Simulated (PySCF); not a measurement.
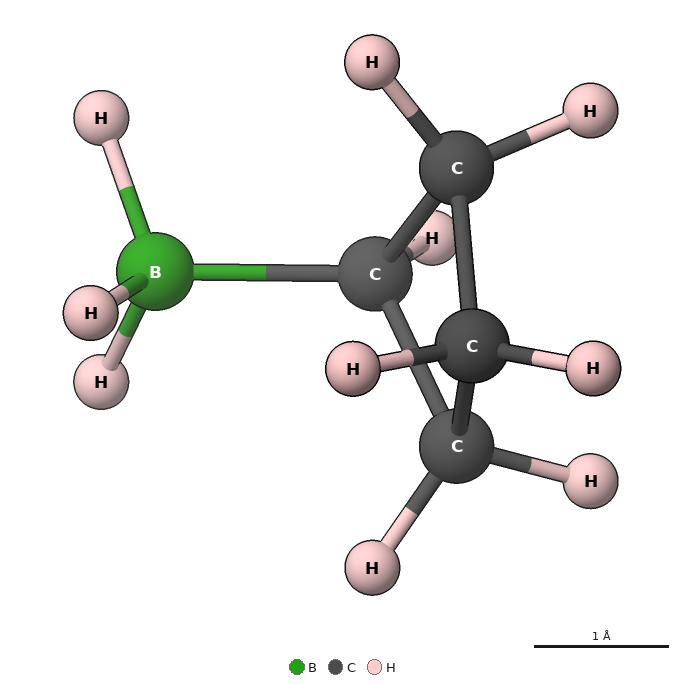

Ball-and-stick drawing of a structure.

Charge −1, singlet. Computed geometry: PBE0-D3(BJ)/def2-SVP optimisation. No frequency run is at hand to confirm it as a minimum.

**Count the atoms of each element.**

C₄H₁₀B⁻, 15 atoms: 4 carbon, 10 hydrogen and 1 boron.

**What is the point group of this geometry?**

Cs.

**Count the bonded pairs by element.**

7 C–H, 4 C–C, 3 B–H, 1 C–B.

The parts below concern this one geometry. Atoms keep their numbers from picture to picture.

## Geometry

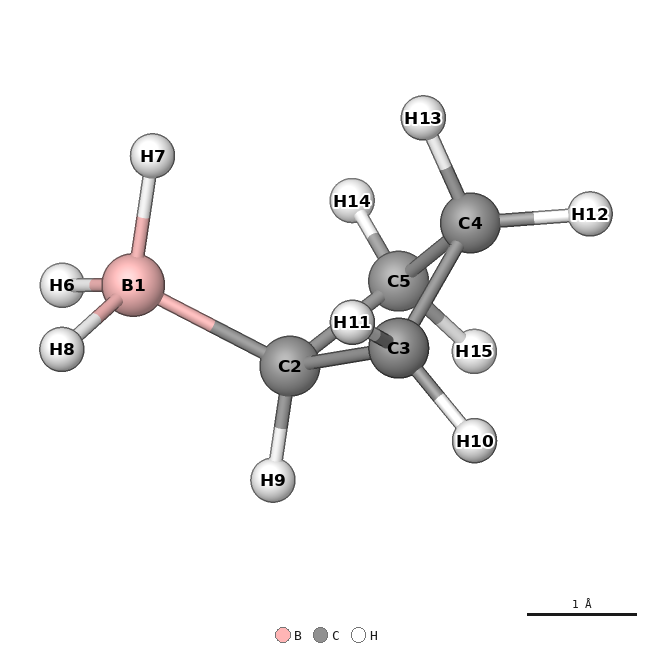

Numbered structure. No frequency run is at hand to confirm it as a minimum.

**What is the geometry at B1?**

B1 has 4 neighbours (C2 at 1.64, H6 at 1.25, H7 at 1.26, H8 at 1.25 Å); the arrangement is tetrahedral.

**What is the dihedral angle C3–C2–C5–C4?**

19° in size, that is syn (eclipsed).

## Quadrupole coupling

No frequency run is at hand to confirm it as a minimum. Electric field gradients from the ground-state density, PBE0/pcSseg-1 in dimethylsulfoxide (IEF-PCM) (PySCF 2.14.0), non-relativistic apart from any core potentials.

Give the largest field-gradient component, the quadrupole coupling constant and the asymmetry for 11B at B1 (Q = 40.59 mb).

```csv
atom,V_zz (a.u.),e²qQ/h (MHz),η
B1,−0.032,−0.307,0.02
```

## Charges

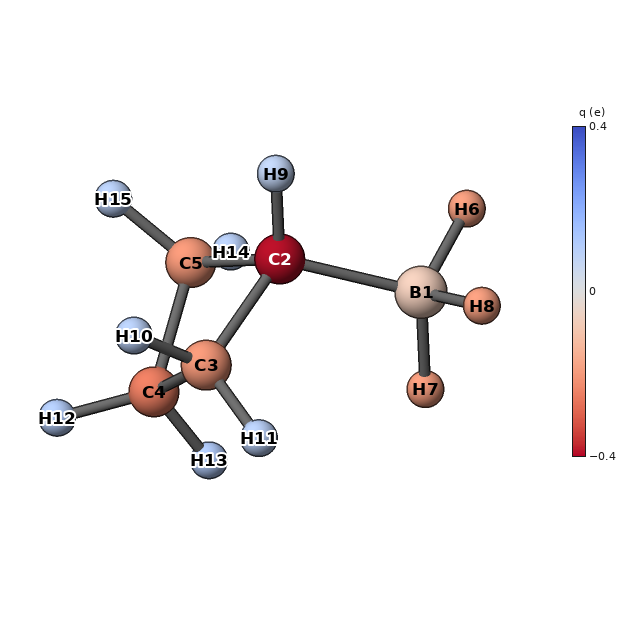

Atoms are coloured by their Mulliken charges. No frequency run is at hand to confirm it as a minimum. Method: PBE0/pcSseg-1 in dimethylsulfoxide (IEF-PCM) (PySCF 2.14.0).

**Which atom carries the highest charge (most positive or least negative)?**

H12, H13 (0.11 e).

**And the lowest?**

C2 (−0.39 e).

List the Mulliken charges.

| atom | value (e) |
| --- | --- |
| B1 | −0.07 |
| C2 | −0.39 |
| C3 | −0.20 |
| C4 | −0.25 |
| C5 | −0.20 |
| H6 | −0.19 |
| H7 | −0.19 |
| H8 | −0.19 |
| H9 | 0.07 |
| H10 | 0.09 |
| H11 | 0.10 |
| H12 | 0.11 |
| H13 | 0.11 |
| H14 | 0.10 |
| H15 | 0.09 |

## Levels of theory compared

No frequency run is at hand to confirm it as a minimum. Program: PySCF 2.14.0.

Tabulate HOMO energy (eV) at these levels: CAM-B3LYP/def2-SVPD; CAM-B3LYP/def2-SVPD in dimethylsulfoxide (IEF-PCM); CAM-B3LYP/def2-SVPD in methanol (IEF-PCM); PBE0/pcSseg-1 in dimethylsulfoxide (IEF-PCM); PBE0/pcSseg-1 in methanol (IEF-PCM).

```
                                             level  HOMO energy (eV)
                               CAM-B3LYP/def2-SVPD             −3.49
CAM-B3LYP/def2-SVPD in dimethylsulfoxide (IEF-PCM)             −7.93
         CAM-B3LYP/def2-SVPD in methanol (IEF-PCM)             −7.89
      PBE0/pcSseg-1 in dimethylsulfoxide (IEF-PCM)             −6.56
               PBE0/pcSseg-1 in methanol (IEF-PCM)             −6.52
```

## NMR shielding

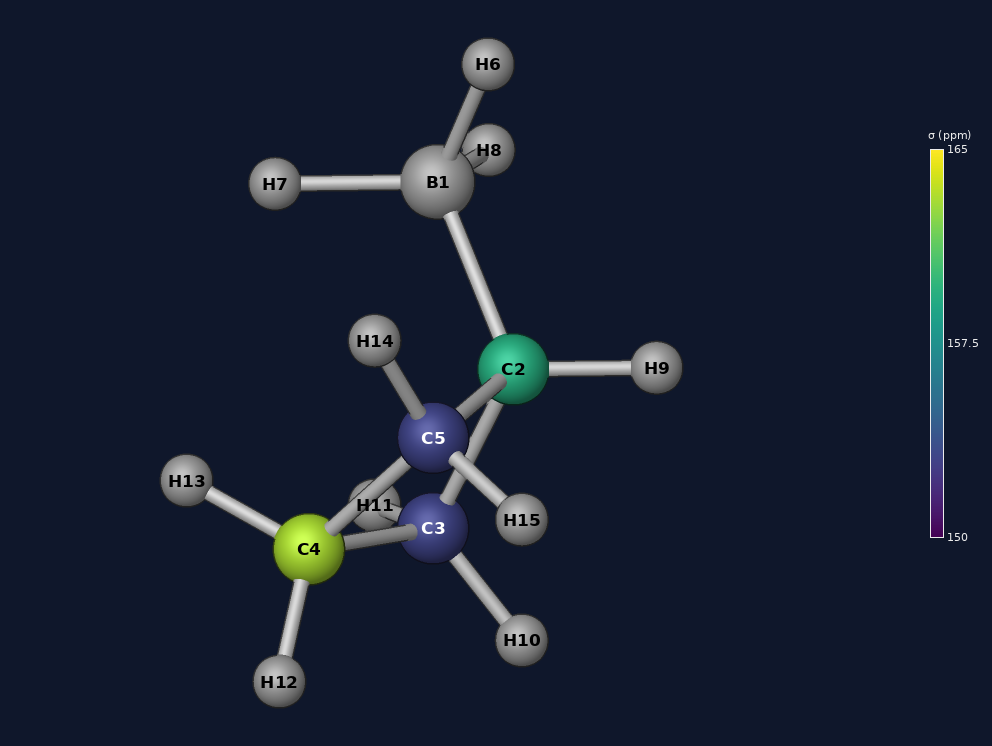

Atoms are coloured by their isotropic NMR shieldings (C only, the others grey). No frequency run is at hand to confirm it as a minimum. Level of theory: GIAO PBE0/pcSseg-1 NMR shielding, non-relativistic, IEF-PCM methanol (PySCF 2.14.0).

List the isotropic NMR shieldings of the C atoms.

| atom | σ (ppm) |
| --- | --- |
| C2 | 159.4 |
| C3 | 153.1 |
| C4 | 163.1 |
| C5 | 153.1 |

Mulliken values depend strongly on the basis set and can even reverse the polarity of a bond.

Wall time of the runs with 15 atoms in the input: PBE0/pcSseg-1 NMR shielding (2 runs), 32 to 36 s each; TDDFT CAM-B3LYP/def2-SVPD (3 runs), 50 to 59 s each; PBE0-D3(BJ)/def2-SVP geometry optimisation, 3.5 min. They ran on one thread (processor not recorded). This isn't a like-for-like benchmark.
